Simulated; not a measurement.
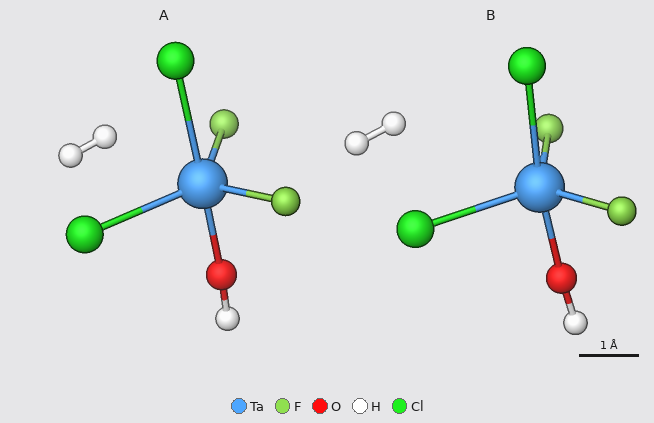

Two geometries of TaH3OCl2F2, drawn at one scale. One is the start of a relaxation, the other its converged end. A ball-and-stick model, seen from a free direction.

Theory: RHF/def2-SVP. Set-up: no spin polarisation; force threshold 0.03 eV/Å; at most 50 steps.

Which of the two is the end point?

Answer. Structure B is the relaxed one. The run was meant to prepare an end point of a later path (reaction) calculation, from a guessed geometry; whether the relaxed structure still is that end point isn't judged here. After 12 accepted moves (16 points after the start) the energy has fallen by 19.2 kJ/mol. Largest force component: 1.3 eV/Å at the start, 0.014 eV/Å at the end. The line search rejected the trial steps at points 9, 11, 13, 15 of the run, counted from 0. The forces were under the threshold at step 10 (counted from 0), but the run went on from there. The largest move after the best rigid fit is that of an H atom, 0.95 Å. Largest moves by element: H 0.95 Å, Cl 0.52 Å, O 0.29 Å, F 0.29 Å, Ta 0.25 Å. Near-neighbour distances that change, for instance: H–Ta 3.004 → 4.198 Å, H–Ta 2.869 → 4.005 Å, F–Ta 1.901 → 1.861 Å, H–H 0.711 → 0.747 Å. Bond angles that change, for instance: F–Ta–Cl 130.6° → 117.8°, F–Ta–F 117.1° → 125.4°, F–Ta–Cl 112.2° → 116.7°. Cost: 36 s on 2 threads of Arm Neoverse V2 (shared host), peak memory 0.3 GiB.

Limits of the set-up: Hartree-Fock leaves out electron correlation.
